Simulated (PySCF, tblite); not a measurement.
**C6H10BClGe: geometry, infrared bands and NMR shifts**

Wanted: the infrared bands and NMR shifts of C6H10BClGe (`Cl[C@H]1[C@@H]2BC=C[C@H]1[GeH2][CH2]2`), by calculation.

Computed with tblite 0.8.0 and PySCF 2.14.0, with density-fitted response routines of our own, on a single molecule in the gas phase. Atoms count from 0, in the outputs and in this text.

## Step 1: The molecule as given

19 atoms, charge 0, multiplicity 1; geometry from: force field or distance geometry start.

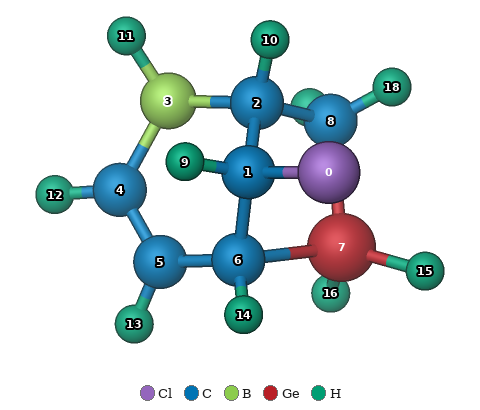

The starting geometry (chlorine purple, carbon blue, boron green, germanium red, hydrogen teal), atoms numbered; sticks join atoms by distance.

## Step 2: Relaxing the molecule with GFN2-xTB

The job: settings as JSON, then the geometry in Å.

```
{"job": {"kind": "relax", "xc": "GFN2-xTB", "basis": "xTB"}, "charge": 0, "multiplicity": 1}
Cl    -0.626300     0.786800     2.655000
C      0.244100     0.181100     1.245400
C     -0.317600    -1.036300     0.637900
B      0.769400    -1.595000    -0.395900
C      1.698900    -0.510900    -1.033700
C      1.400700     0.779900    -0.857900
C      0.462900     1.244700     0.187200
Ge    -1.362000     1.167700    -0.516700
C     -1.577800    -0.737200    -0.101600
H      1.279000    -0.069100     1.617900
H     -0.562000    -1.783900     1.415000
H      1.264000    -2.633000    -0.015900
H      2.563100    -0.779600    -1.624600
H      1.877700     1.509700    -1.494500
H      0.704600     2.228900     0.605400
H     -2.336100     2.001700     0.332700
H     -1.413900     1.457400    -2.025400
H     -1.565500    -1.260800    -1.085600
H     -2.513000    -0.943000     0.447800
```

The run is started by

```bash
$ OMP_NUM_THREADS=1 python probes_run.py task.json out
```

One launch serves the whole session: the jobs run in the order shown.

The program printed:

```text
step      E/eV     max force
  0    -696.30516    3.036
  1    -696.64303    2.115
  2    -696.83087    1.198
  3    -696.95120    0.883
  4    -697.01753    0.613
  5    -697.05436    0.427
  6    -697.08623    0.448
  7    -697.10869    0.376
  8    -697.12763    0.292
  9    -697.14394    0.257
 10    -697.15875    0.296
 11    -697.17009    0.285
 12    -697.17923    0.211
 13    -697.18792    0.216
 14    -697.19652    0.230
 15    -697.20474    0.251
 16    -697.21221    0.183
 17    -697.21845    0.178
 18    -697.22351    0.181
 19    -697.22823    0.173
 20    -697.23305    0.187
 21    -697.23756    0.153
 22    -697.24142    0.138
 23    -697.24463    0.136
 24    -697.24738    0.135
 25    -697.24980    0.110
 26    -697.25177    0.093
 27    -697.25327    0.073
 28    -697.25467    0.083
 29    -697.25632    0.101
 30    -697.25826    0.118
 31    -697.26040    0.095
 32    -697.26274    0.116
 33    -697.26541    0.121
 34    -697.26837    0.189
 35    -697.27102    0.170
 36    -697.27269    0.079
 37    -697.27364    0.068
 38    -697.27451    0.077
 39    -697.27555    0.117
 40    -697.27662    0.103
 41    -697.27741    0.065
 42    -697.27788    0.061
 43    -697.27824    0.053
 44    -697.27865    0.068
 45    -697.27916    0.063
 46    -697.27988    0.064
 47    -697.28070    0.094
 48    -697.28157    0.095
 49    -697.28256    0.074
 50    -697.28345    0.074
 51    -697.28415    0.066
 52    -697.28474    0.062
 53    -697.28530    0.067
 54    -697.28582    0.051
 55    -697.28624    0.045
 56    -697.28654    0.041
 57    -697.28679    0.042
 58    -697.28699    0.034
 59    -697.28712    0.023
 60    -697.28721    0.021
 61    -697.28728    0.023
 62    -697.28734    0.024
 63    -697.28738    0.016
 64    -697.28741    0.013
 65    -697.28743    0.012
 66    -697.28745    0.010
 67    -697.28747    0.010
 68    -697.28749    0.010
 69    -697.28750    0.010
```

Along the way: (not every step is listed)

| step | energy from step 0 (eV) | largest force (eV/Å) |
| --- | --- | --- |
| 0 | 0.0000 | 3.0362 |
| 1 | -0.3379 | 2.1155 |
| 2 | -0.5257 | 1.1983 |
| 3 | -0.6460 | 0.8830 |
| 4 | -0.7124 | 0.6125 |
| 5 | -0.7492 | 0.4266 |
| 6 | -0.7811 | 0.4482 |
| 7 | -0.8035 | 0.3765 |
| 8 | -0.8225 | 0.2917 |
| 13 | -0.8828 | 0.2162 |
| 18 | -0.9184 | 0.1806 |
| 23 | -0.9395 | 0.1359 |
| 28 | -0.9495 | 0.0831 |
| 33 | -0.9602 | 0.1209 |
| 38 | -0.9693 | 0.0772 |
| 43 | -0.9731 | 0.0525 |
| 48 | -0.9764 | 0.0950 |
| 53 | -0.9801 | 0.0667 |
| 58 | -0.9818 | 0.0338 |
| 63 | -0.9822 | 0.0165 |
| 64 | -0.9823 | 0.0128 |
| 65 | -0.9823 | 0.0119 |
| 66 | -0.9823 | 0.0103 |
| 67 | -0.9823 | 0.0105 |
| 68 | -0.9823 | 0.0097 |
| 69 | -0.9823 | 0.0097 |

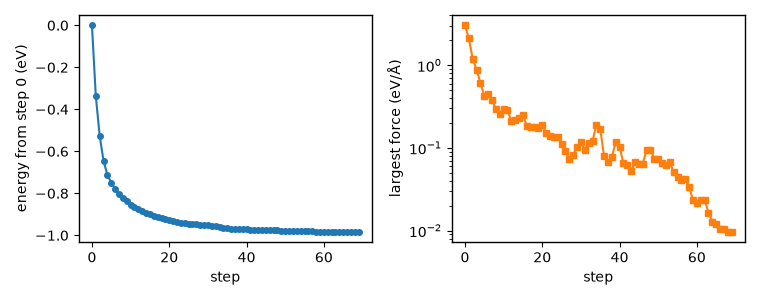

Energy and largest force along the relaxation.

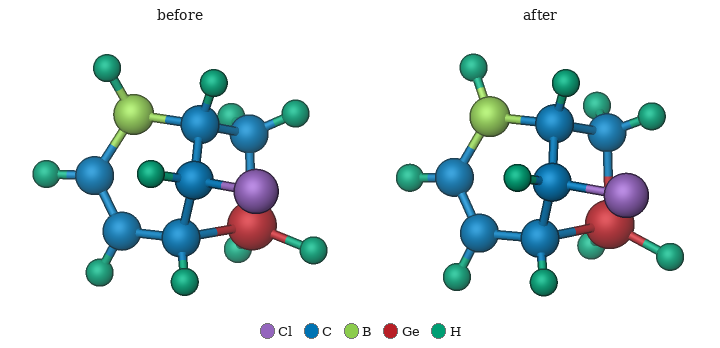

Before and after, at one scale.

Close pairs (by a distance rule), those that changed most:

| bond | before (Å) | after (Å) | change (Å) |
| --- | --- | --- | --- |
| C6–Ge7 | 1.957 | 2.017 | +0.060 |
| C2–C8 | 1.491 | 1.548 | +0.057 |
| C1–C2 | 1.472 | 1.518 | +0.046 |
| B3–H11 | 1.211 | 1.171 | -0.040 |
| B3–C4 | 1.564 | 1.527 | -0.037 |
| C1–H9 | 1.128 | 1.093 | -0.035 |
| Ge7–H15 | 1.538 | 1.505 | -0.033 |
| Ge7–H16 | 1.537 | 1.510 | -0.027 |

The end geometry stands in the next job.

## Step 3: Infrared spectrum with GFN2-xTB

The job: settings as JSON, then the geometry in Å.

```
{"job": {"kind": "ir", "xc": "GFN2-xTB", "basis": "xTB"}, "charge": 0, "multiplicity": 1}
Cl    -0.908744     0.873730     2.463614
C      0.308922     0.210334     1.336078
C     -0.196089    -1.080604     0.716522
B      0.852378    -1.575930    -0.373714
C      1.687331    -0.491476    -1.050678
C      1.476633     0.807122    -0.761999
C      0.483231     1.239813     0.235289
Ge    -1.355999     1.109843    -0.582346
C     -1.526431    -0.777139    -0.015564
H      1.223321     0.051694     1.914223
H     -0.379623    -1.818075     1.503427
H      0.896476    -2.703898    -0.685645
H      2.431107    -0.720583    -1.804427
H      2.001830     1.599121    -1.286129
H      0.720800     2.224028     0.638318
H     -2.354021     2.076469    -0.004339
H     -1.319361     1.340739    -2.074593
H     -1.683034    -1.466768    -0.843345
H     -2.368531    -0.889171     0.667847
```

The program printed:

```text
mode    cm-1     km/mol
  1     106.8      1.40
  2     136.0      4.83
  3     149.5      1.13
  4     214.9      2.39
  5     263.2      0.95
  6     327.2      0.25
  7     340.8      4.85
  8     352.1      8.18
  9     442.4     27.71
 10     486.9     10.86
 11     506.4      1.97
 12     545.3     33.07
 13     583.8     42.33
 14     607.4     37.00
 15     643.6     49.96
 16     678.9     49.33
 17     754.0     54.12
 18     779.6     37.74
 19     809.3     86.02
 20     824.9     35.91
 21     833.8    131.43
 22     846.9     33.44
 23     909.5     21.37
 24     942.8      3.37
 25     950.7      0.33
 26     989.1      4.32
 27    1035.1     63.67
 28    1065.7     10.11
 29    1074.8      6.98
 30    1113.3      3.68
 31    1149.5      2.95
 32    1177.5     22.43
 33    1195.2     23.15
 34    1212.4     68.71
 35    1244.7     12.03
 36    1250.8     23.33
 37    1280.0      0.52
 38    1300.9     28.85
 39    1366.7     30.82
 40    1453.5      7.70
 41    1588.4    133.69
 42    1920.1    234.56
 43    1994.5    502.61
 44    2637.7    178.72
 45    2931.3     22.15
 46    2940.7     46.39
 47    2964.8     51.30
 48    2968.2     21.19
 49    2991.6     20.11
 50    3011.6     44.07
 51    3045.8     87.63
```

The strongest bands and the atoms that carry them (share of the mass-weighted mode):

| cm⁻¹ | km/mol | atoms |
| --- | --- | --- |
| 809 | 86.0 | H12 21 %, H13 19 %, C5 12 %, B3 11 % |
| 834 | 131.4 | H16 31 %, H15 30 %, C1 13 % |
| 1212 | 68.7 | H12 33 %, B3 30 %, H10 15 %, H11 10 % |
| 1588 | 133.7 | C5 50 %, C4 43 % |
| 1920 | 234.6 | H16 64 %, H15 35 % |
| 1994 | 502.6 | H15 64 %, H16 35 % |
| 2638 | 178.7 | H11 92 % |
| 3046 | 87.6 | H12 87 % |

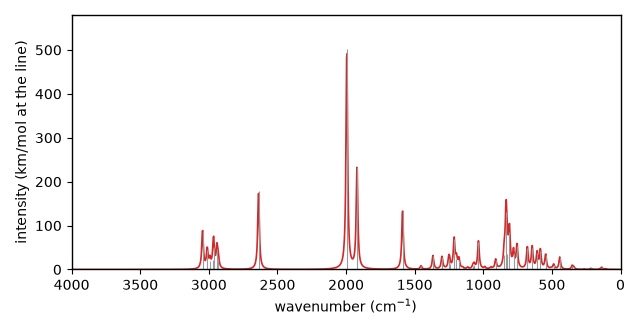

The infrared spectrum from these modes, unscaled. Lines are broadened to a width of 14 cm⁻¹ (Lorentzian).

## Step 4: Shielding tensors: PBE0/pcSseg-1

Settings changed since step 3:

```diff
@@ -1,2 +1,2 @@
-{"job": {"kind": "ir", "xc": "GFN2-xTB", "basis": "xTB"}, "charge": 0, "multiplicity": 1}
+{"job": {"kind": "nmr", "xc": "PBE0", "basis": "pcSseg-1"}, "charge": 0, "multiplicity": 1}
 Cl    -0.908744     0.873730     2.463614
```

With the program's defaults for keys left out, this is: GIAO PBE0/pcSseg-1 NMR shielding, non-relativistic, gas phase.

The program printed:

```text
coarse grid: 74712 points
cycle   1  E = -2795.5958289385  dE =  6.301e-01  |g| = 9.472e-01  |ddm| = 4.218e+00
cycle   2  E = -2795.5403740572  dE =  5.545e-02  |g| = 1.031e+00  |ddm| = 1.283e+00
cycle   3  E = -2795.6841545411  dE = -1.438e-01  |g| = 1.516e-01  |ddm| = 8.793e-01
cycle   4  E = -2795.6887349329  dE = -4.580e-03  |g| = 8.038e-02  |ddm| = 2.232e-01
cycle   5  E = -2795.6903083750  dE = -1.573e-03  |g| = 1.221e-02  |ddm| = 7.987e-02
cycle   6  E = -2795.6903445794  dE = -3.620e-05  |g| = 4.199e-03  |ddm| = 1.900e-02
cycle   7  E = -2795.6903484010  dE = -3.822e-06  |g| = 1.239e-03  |ddm| = 5.542e-03
final grid: 156960 points
cycle   8  E = -2795.6903673181  dE =  2.730e-07  |g| = 1.809e-03  |ddm| = 4.688e-03
cycle   9  E = -2795.6903662116  dE =  1.106e-06  |g| = 2.788e-03  |ddm| = 5.285e-03
cycle  10  E = -2795.6903681262  dE = -1.915e-06  |g| = 1.471e-04  |ddm| = 3.219e-03
cycle  11  E = -2795.6903681314  dE = -5.201e-09  |g| = 3.231e-05  |ddm| = 2.015e-04
cycle  12  E = -2795.6903681316  dE = -1.874e-10  |g| = 9.032e-06  |ddm| = 3.466e-05
converged SCF energy = -2795.6903681316

GIAO shielding tensors (ppm)
atom      isotropic    diamagn.    paramagn.     s11        s22        s33       span
  0 Cl     756.040    1148.202    -392.162    531.877    707.737   1028.506    496.628
  1 C      111.493     244.930    -133.437     85.148    108.038    141.294     56.146
  2 C      144.943     248.349    -103.406    125.448    153.964    155.417     29.968
  3 B       35.320     189.894    -154.575    -17.523      0.288    123.194    140.717
  4 C       52.063     253.879    -201.816    -65.217     35.289    186.117    251.334
  5 C        6.392     251.864    -245.473   -120.076     -9.659    148.909    268.985
  6 C      137.896     251.060    -113.164    108.320    141.632    163.736     55.416
  7 Ge    1452.211    2754.181   -1301.971   1360.450   1445.175   1551.006    190.556
  8 C      192.253     246.850     -54.597    169.312    192.127    215.320     46.008
  9 H       27.424      30.511      -3.087     22.365     26.747     33.161     10.796
 10 H       28.961      30.683      -1.722     23.865     26.493     36.524     12.659
 11 H       25.109      29.518      -4.409     21.451     25.803     28.073      6.622
 12 H       25.034      29.429      -4.395     23.176     24.701     27.224      4.047
 13 H       23.709      30.088      -6.379     21.140     22.168     27.821      6.681
 14 H       28.713      32.112      -3.399     24.272     27.275     34.592     10.321
 15 H       26.895      29.126      -2.230     19.489     22.319     38.879     19.390
 16 H       27.915      28.599      -0.684     21.160     21.781     40.803     19.643
 17 H       31.239      29.105       2.134     25.185     27.093     41.438     16.253
 18 H       30.050      29.050       1.000     25.286     26.327     38.536     13.251
```

Wall time 1.8 min (1 thread of Arm Neoverse N1, shared host); peak memory 1 GiB.

Shifts follow as δ = σ(reference) − σ, with reference shieldings (ppm) from runs at the same level and on the same kind of geometry: 1H TMS 31.72, 13C TMS 186.9, 11B BF3·OEt2 100.1, 73Ge GeMe4 1331, 35Cl HCl 950. The references are single molecules in the gas phase.

| atoms | environment | σ (ppm) | δ (ppm) |
| --- | --- | --- | --- |
| C5 | alkene CH | 6.4 | 180.5 |
| C4 | alkene CH | 52.1 | 134.9 |
| C1 | sp3 CH bonded to Cl | 111.5 | 75.4 |
| C6 | allylic sp3 CH bonded to Ge | 137.9 | 49.0 |
| C2 | sp3 CH bonded to B | 144.9 | 42.0 |
| C8 | sp3 CH2 bonded to Ge | 192.3 | -5.3 |
| H13 | hydrogen on an alkene CH | 23.71 | 8.01 |
| H12 | hydrogen on an alkene CH | 25.03 | 6.68 |
| H11 | hydrogen on a boron bonded to 2 C, in a 6-membered ring | 25.11 | 6.61 |
| H15 | hydrogen on a germanium bonded to 2 C, in a 5-membered ring | 26.90 | 4.82 |
| H9 | hydrogen on an sp3 CH bonded to Cl | 27.42 | 4.29 |
| H16 | hydrogen on a germanium bonded to 2 C, in a 5-membered ring | 27.91 | 3.80 |
| H14 | hydrogen on an allylic sp3 CH bonded to Ge | 28.71 | 3.00 |
| H10 | hydrogen on an sp3 CH bonded to B | 28.96 | 2.76 |
| H18 | hydrogen on an sp3 CH2 bonded to Ge | 30.05 | 1.67 |
| H17 | hydrogen on an sp3 CH2 bonded to Ge | 31.24 | 0.48 |
| Cl0 | chlorine bonded to C | 756 | 194 |
| B3 | boron bonded to 2 C, H, in a 6-membered ring | 35.3 | 64.7 |
| Ge7 | germanium bonded to 2 C, 2 H, in a 5-membered ring | 1452 | -121 |

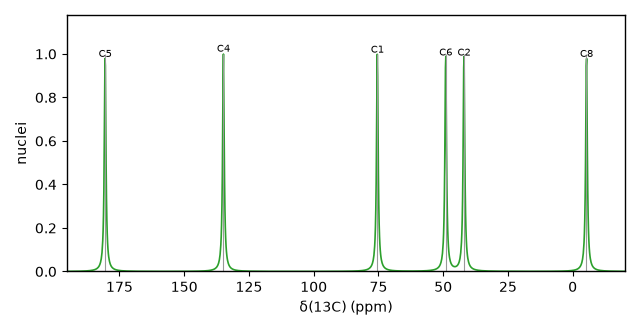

13C lines at the computed shifts, without couplings. Lines are broadened to a width of 0.74 ppm (Lorentzian).

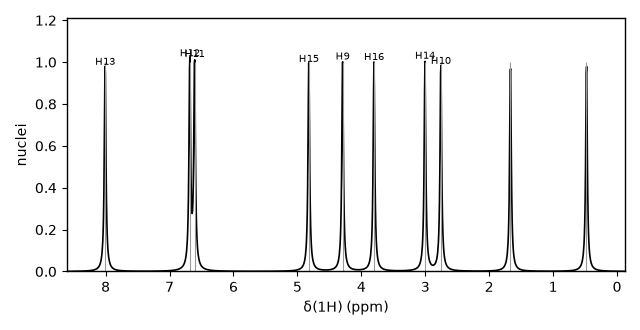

1H lines at the computed shifts, without couplings. Lines are broadened to a width of 0.03 ppm (Lorentzian).

Charges from the same density, by scheme (e):

| atoms | Mulliken | IAO | Hirshfeld | ESP fit |
| --- | --- | --- | --- | --- |
| Cl0 | -0.09 | -0.12 | -0.04 | -0.13 |
| C1 | -0.19 | -0.08 | 0.00 | -0.20 |
| C2 | -0.35 | -0.24 | -0.11 | -0.13 |
| B3 | 0.40 | 0.12 | 0.14 | 0.35 |
| C4 | -0.34 | -0.32 | -0.14 | -0.41 |
| C5 | 0.02 | -0.05 | 0.00 | 0.03 |
| C6 | -0.42 | -0.35 | -0.11 | -0.20 |
| Ge7 | 0.39 | 0.61 | 0.32 | 0.32 |
| C8 | -0.39 | -0.49 | -0.15 | -0.30 |

Mulliken charges:

Cl0 -0.09; C1 -0.19; C2 -0.35; B3 0.40; C4 -0.34; C5 0.02; C6 -0.42; Ge7 0.39; C8 -0.39; H9 0.15; H10 0.14; H11 0.01; H12 0.10; H13 0.11; H14 0.14; H15 0.02; H16 0.00; H17 0.15; H18 0.16

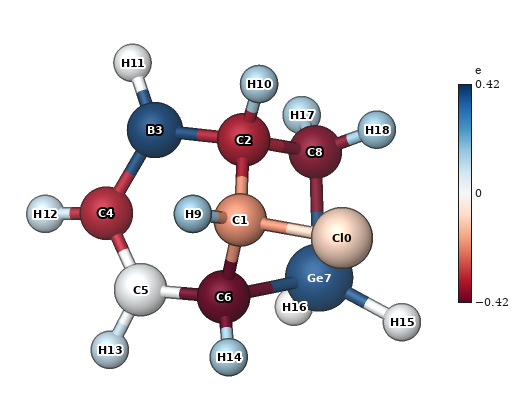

Mulliken charges, as colours on the atoms.

Mayer bond orders: Cl0–C1 1.00, C1–C2 0.97, C2–B3 0.90, B3–C4 1.07, C4–C5 1.74, C5–C6 1.06, C6–Ge7 0.80, Ge7–C8 0.98, C6–C1 0.93, C8–C2 0.96.

Ring of atoms C1, C2, B3, C4, C5, C6: NICS(0) -0.8, NICS(1) -4.2, NICS(1)zz -2.0 ppm (means of both faces).

Ring of atoms C1, C2, C6, Ge7, C8: NICS(0) -7.1, NICS(1) -6.0, NICS(1)zz -12.2 ppm (means of both faces; NICS(1) differs between them: -8.1 and -3.9).

The two faces differ (NICS(1)zz -16.1 and -8.3 ppm).

## Step 5: What came out

```
                                   quantity                                                           value
  strongest single infrared mode (GFN2-xTB)                                           1994 cm⁻¹, 503 km/mol
               zero-point energy (GFN2-xTB)                                                   87.1 kcal/mol
     13C shifts against TMS (PBE0/pcSseg-1)                        180.5, 134.9, 75.4, 49.0, 42.0, -5.3 ppm
      1H shifts against TMS (PBE0/pcSseg-1)  8.01, 6.68, 6.61, 4.82, 4.29, 3.80, 3.00, 2.76, 1.67, 0.48 ppm
    35Cl shifts against HCl (PBE0/pcSseg-1)                                                         194 ppm
11B shifts against BF3·OEt2 (PBE0/pcSseg-1)                                                        64.7 ppm
  73Ge shifts against GeMe4 (PBE0/pcSseg-1)                                                        -121 ppm
```

What this shows: The optimisation took 69 steps and gained 0.982 eV; among the close pairs (by a distance rule), C6–Ge7 changed most, from 1.957 to 2.017 Å. No mode is imaginary among the 51: a minimum at this level. The strongest single mode, at 1994 cm⁻¹, moves mainly H15 and H16. GFN2-xTB is a fitted tight-binding method: band positions and strengths are rough. Its intensities can rank the bands wrongly. At PBE0/pcSseg-1: The largest span, 497 ppm, is at Cl0, where the paramagnetic term is -392 ppm. Spin-orbit coupling is left out, which matters for shieldings and couplings at and beside the heavy atoms.
